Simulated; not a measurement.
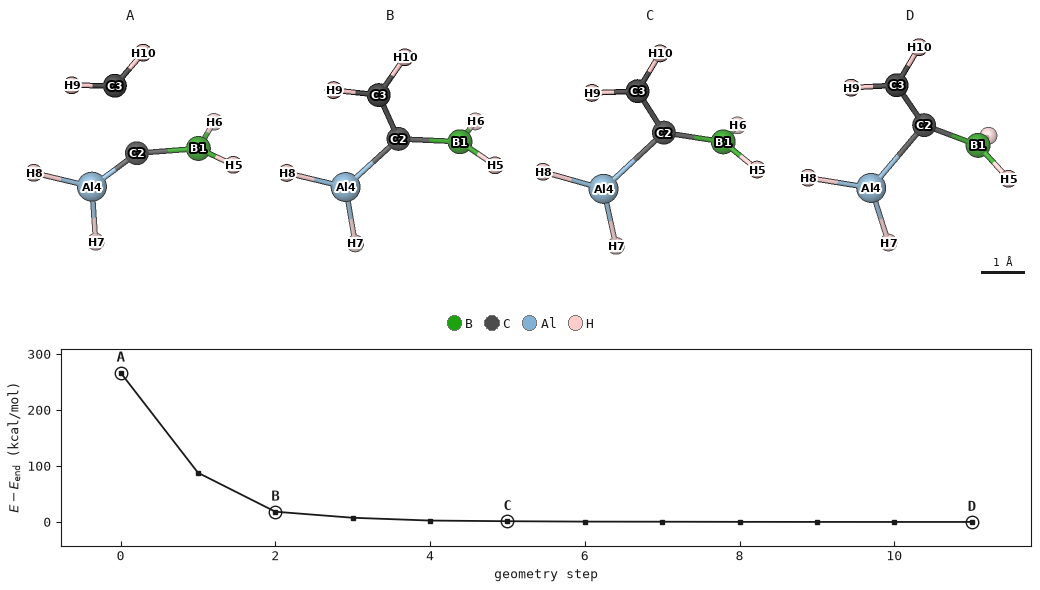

Frames of a relaxation of C₂H₆AlB, marked on the history of the run. Style: ball-and-stick. Shown at a tilt.



Level of theory: RKS PBE-D4/def2-SVP. Settings: force threshold 0.03 eV/Å; at most 250 steps.

What happens along the run?

Answer. After 11 geometry steps the energy has fallen by 266.8 kcal/mol. The largest force component goes from 34 to 0.024 eV/Å. C2 moves most after the best rigid fit: 0.76 Å. Largest moves by element: C 0.76 Å, H 0.40 Å, B 0.08 Å, Al 0.04 Å. Near-neighbour distances that change, for instance: C2–Al4 1.336 → 2.011 Å, C2–C3 1.982 → 1.352 Å, Al4–H7 1.520 → 1.598 Å, C3–Al4 2.740 → 2.793 Å. New bonds form: C2–C3 (1.98 → 1.35 Å). Among the angles between lasting bonds that change: B1–C2–Al4 142.2° → 100.8°, C2–Al4–H8 122.9° → 112.5°, H7–Al4–H8 115.1° → 122.3°. From step 0 to 2: C2 moves most (0.39 Å), energy −248.5 kcal/mol. From step 2 to 5: C2 moves most (0.20 Å), energy −17.0 kcal/mol. From step 5 to 11: H6 moves most (0.33 Å), energy −1.29 kcal/mol.

| step | E − E(0), kcal/mol | largest force component, eV/Å |
| --- | --- | --- |
| 0 | 0.00 | 34.4839 |
| 1 | -178.85 | 16.0956 |
| 2 | -248.46 | 4.5756 |
| 3 | -259.30 | 2.4537 |
| 4 | -264.28 | 1.1557 |
| 5 | -265.47 | 0.4754 |
| 6 | -266.17 | 0.1979 |
| 7 | -266.35 | 0.4148 |
| 8 | -266.62 | 0.2493 |
| 9 | -266.73 | 0.1128 |
| 10 | -266.76 | 0.0413 |
| 11 | -266.77 | 0.0239 |

Cost: the run behind this (10 atoms in its input) needed 23 s of wall time on 2 threads of Arm Neoverse V1. Launch command: `dft run in.yaml --threads 2 --pin off --events-out ev --progress --plain --max-ram 4352MiB`. The host was shared, so the time is rough. The program was a development build.
